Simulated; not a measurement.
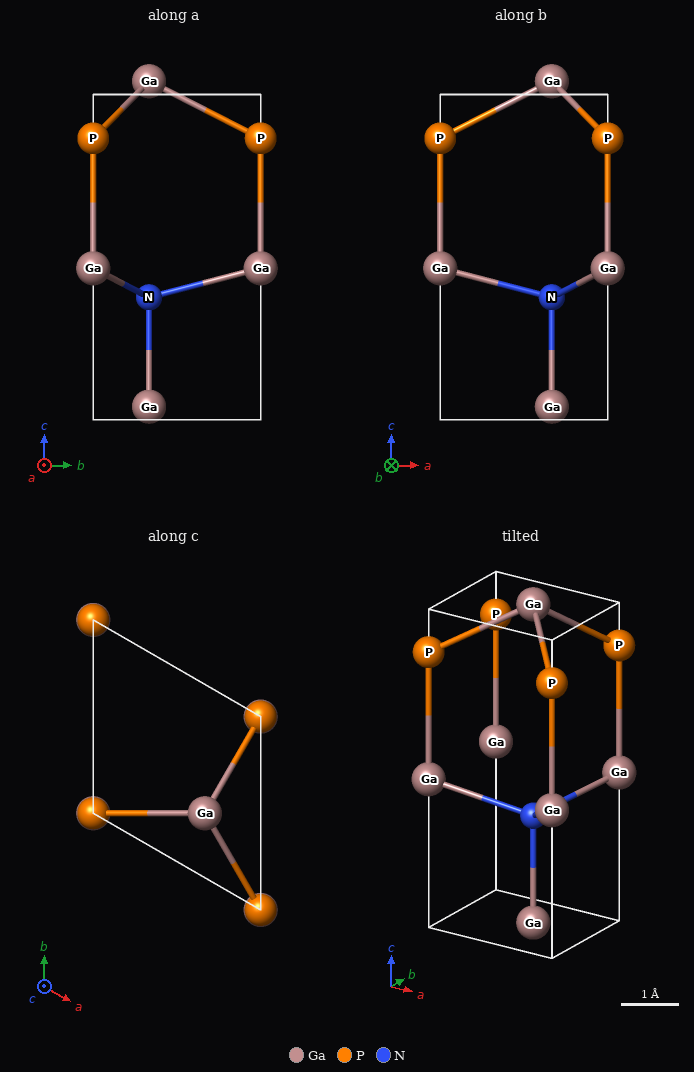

Ball-and-stick drawing of the structure, looking along the a axis, along the b axis, along the c axis and slightly off an axis. The wireframe shows the conventional unit cell.

Lattice parameters: a = 3.403 Å, b = 3.403 Å, c = 5.728 Å, α = 90.00°, β = 90.00°, γ = 120.00°.

### Set out the cell and atoms as a table of Wyckoff sites, with free fractional coordinates to two decimals.

Space group P3m1 (No. 156).
```tsv
atom	site	x	y	z
Ga	1a	0.00	0.00	0.47
Ga	1c	0.6667	0.3333	0.04
P	1a	0.00	0.00	0.87
N	1c	0.6667	0.3333	0.38
```

Origin of the cell: a structure type filled with these elements by a generator (whether the compound takes this form wasn't checked). It was relaxed with DFT PBE, scalar-relativistic, plane waves, PAW under a constraint or pressure on the cell, so some stress remains.

At this level of theory the run's own cell isn't at rest (compressed, at 15 GPa), so its distances can differ from those at equilibrium, the more so the softer the solid.

A run of the PBE cell relaxation behind this (4 atoms in its input) needed 81 s on 2 threads of Arm Neoverse V2, with a peak memory of 0.49 GiB. The host was shared, so the time is rough. The program was a development build.
